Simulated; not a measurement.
# K on Ag(100): the work function

The potential energy of an electron, averaged over planes parallel to the surface, for a clean slab of Ag(100) and one with K on its upper face (PBE). Zero is each slab's Fermi level.

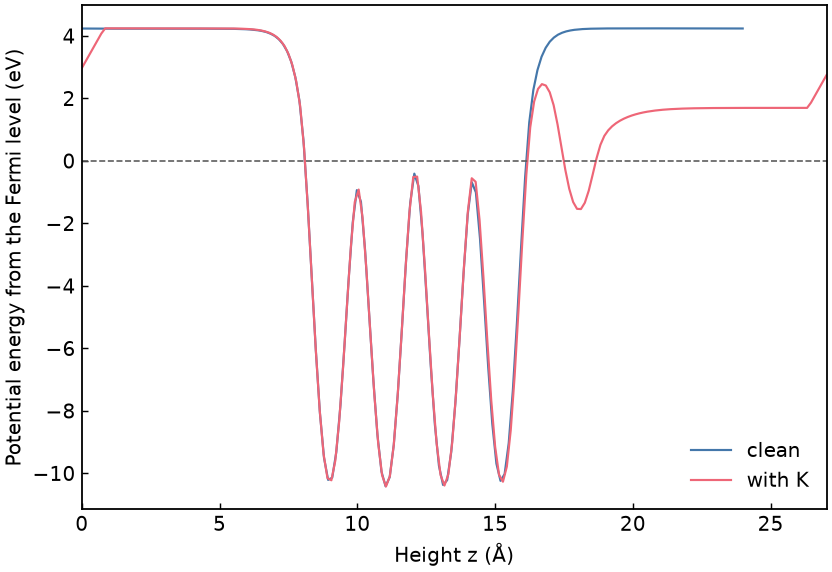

There is one K atom to 33.5 Å² of surface. K lowers the work function of the covered face from 4.24 to 1.70 eV; the bare lower face of the same slab stays at 4.24 eV. A drop means that the layer carries a dipole with its positive end outwards, of 0.47 e Å for each adsorbate. The slopes at the cell's edges are the counter-step of the dipole correction.

Unless a measurement is named, the values are calculated.

Wall times of the underlying runs (PBE, cutoff 420 eV), all on 4 threads of AMD EPYC 9R14 (Zen 4), shared host:

| run | formula | atoms | k-mesh | wall time |
| --- | --- | --- | --- | --- |
| relaxation of atoms | Ag | 4 | 12×12×1 | 8.8 s |
| relaxation of atoms and DOS | KAg16 | 17 | 6×6×1 | 96 s |
